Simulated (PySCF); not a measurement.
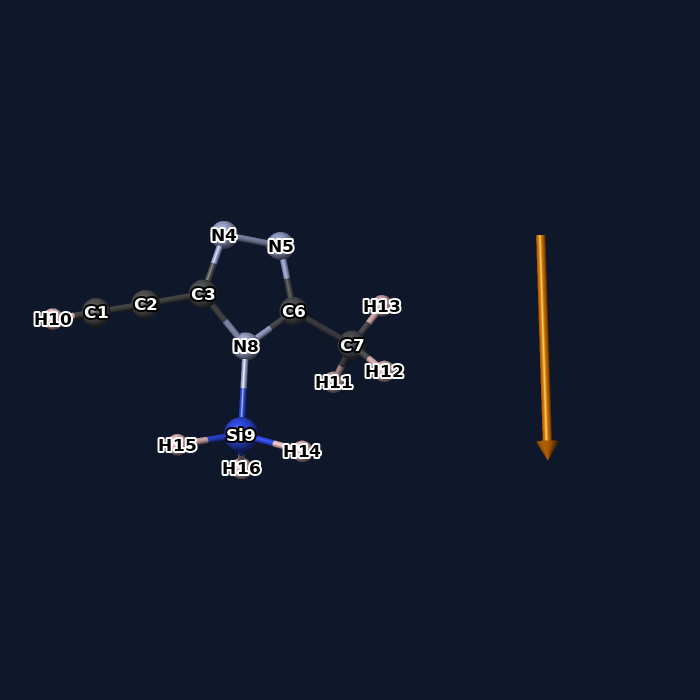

The arrow beside the molecule shows the direction of the dipole moment, from the negative to the positive end (its length means nothing). Computed geometry: GFN2-xTB optimisation. No frequency run is at hand to confirm it as a minimum. Level of theory: CAM-B3LYP/def2-SVPD, gas phase (PySCF 2.14.0).

Estimate the dipole moment.

Answer. 5.75 D; it points from the side of N4 to the side of H14, H16 (the outermost atoms at the two ends).

The geometry is semi-empirical. Around Si such bond lengths and angles can be off by a tenth of an ångström or more and by several degrees, and values that hang on the shape move with them.

Time and hardware: the TDDFT CAM-B3LYP/def2-SVPD run behind this (16 atoms in its input) took 2.5 min of wall time on one thread (processor not recorded).
